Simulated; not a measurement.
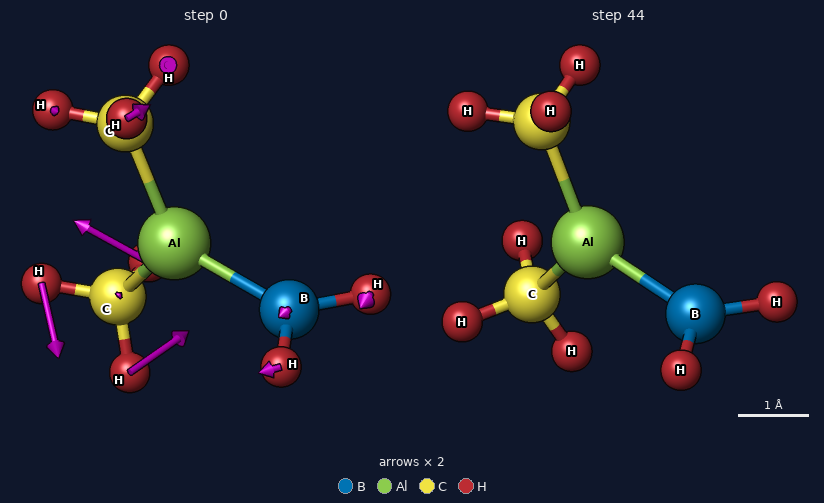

The structure of C$_{2}$H$_{8}$AlB before (left) and after (right) a relaxation, at one scale. The purple arrows give the displacements, magnified 2 times.

Style: ball-and-stick. Shown from a free direction.

The start comes from PBE-D4/def2-SVP.

Level of theory: RKS PBE0-D4/def2-TZVP.

The input:
```yaml
crystal:
  periodic: [false, false, false]
  atoms:
    - {symbol: B, position_ang: [-0.976221, 2.022203, -0.216879]}
    - {symbol: Al, position_ang: [-0.094291, 0.100746, -0.017071]}
    - {symbol: C, position_ang: [-0.017115, -0.802487, 1.744913]}
    - {symbol: C, position_ang: [0.750762, -0.789329, -1.572349]}
    - {symbol: H, position_ang: [-2.154782, 2.198848, -0.496512]}
    - {symbol: H, position_ang: [-0.358575, 3.067236, -0.060583]}
    - {symbol: H, position_ang: [-0.102071, -1.905526, 1.646230]}
    - {symbol: H, position_ang: [0.974232, -0.603389, 2.211582]}
    - {symbol: H, position_ang: [-0.784724, -0.457702, 2.467269]}
    - {symbol: H, position_ang: [0.845207, -1.886378, -1.431545]}
    - {symbol: H, position_ang: [1.781080, -0.391866, -1.714448]}
    - {symbol: H, position_ang: [0.213598, -0.607656, -2.526608]}
basis:
  gaussian: {orbitals: def2-TZVP}
hamiltonian: {xc: pbe0, dispersion: d4}
relax: {f_tol: 0.005, max_steps: 150}
```

Command:
```bash
dft run in.yaml --threads 2 --pin off --events-out ev --progress --plain --max-ram 4352MiB
```

Summarise the run.

Answer. After 32 accepted moves (44 points after the start) the energy has fallen by 1.00 kcal/mol. Largest force component: 0.52 eV/Å at the start, 0.0037 eV/Å at the end. The line search rejected the trial steps at points 3, 10, 17, 19, 20, 24, 26, 35 and more of the run, counted from 0. The forces were under the threshold at step 4 (counted from 0), but the run went on from there. H8 moves most after the best rigid fit: 0.64 Å. By element the largest moves are H 0.64 Å, B 0.12 Å, C 0.09 Å, Al 0.03 Å. Among the contacts that change: B1–H5 1.224 → 1.202 Å, Al2–C3 1.982 → 1.964 Å, C3–H9 1.109 → 1.093 Å, C3–H7 1.111 → 1.097 Å. Among the angles between lasting bonds that change: Al2–C3–H7 111.8° → 109.6°, Al2–C3–H8 109.0° → 111.2°. Among other motions, groups turn about Al2–C3 by about 40°. The run took 2.5 min on 2 threads of Arm Neoverse V2 (shared host).
